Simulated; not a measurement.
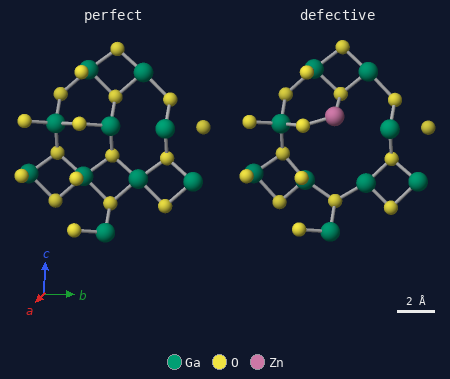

Left: perfect Ga₂O₃. Right: the same region with a pair of point defects, after relaxing the atoms in a supercell of 120 sites. Style: ball-and-stick. Shown: the atoms within 5.4 Å of one point, in a slice 3.4 Å thick across the line of sight, slightly off an axis.

Theory: DFT, PBEsol, PAW, plane waves. Set-up: plane-wave cutoff 420 eV; k-point mesh 1 × 1 × 1; mesh shifted by (0.25, 0.25, 0.25); no spin polarisation. Fermi-Dirac smearing of 0.01 eV. A uniform background neutralises the charged cell. The axes drawn are those of the host's conventional cell.

Which defect is it?

A gallium atom is replaced by zinc and an oxygen atom is taken out (a vacancy), the two sites 1.8 Å apart.

The charge state of the cell is +1.

How does the lattice respond?

In the host the Ga atom has 4 O at 1.83 to 1.88 Å; the Zn atom ends with 3 O at 1.84 to 1.86 Å. Around the empty O site the host had 3 Ga at 1.83 to 1.95 Å; after relaxation the nearest atoms are 2 Ga at 2.21 Å, 1 Zn at 2.47 Å, 1 O at 2.48 Å. Of the host's atoms, a gallium atom moves furthest from its site, by 0.28 Å. The Zn atom itself moves 0.64 Å from where it was put.

Limits of the set-up: the cell is charged, on a uniform background, and energies carry no finite-size correction.

Timing: the PBEsol relaxation behind this (119 atoms in its input) took 9.4 s (wall time) on one NVIDIA GB200 GPU, with 8 threads of Arm Neoverse V2. Launch command: `dft run in.yaml --threads 8 --pin off --max-ram 118750MiB --runs-dir r --events-out ev --progress --plain --backend cuda --devices 0, --max-vram 170GiB`. The machine was shared, so the time is rough. The program was a development build.
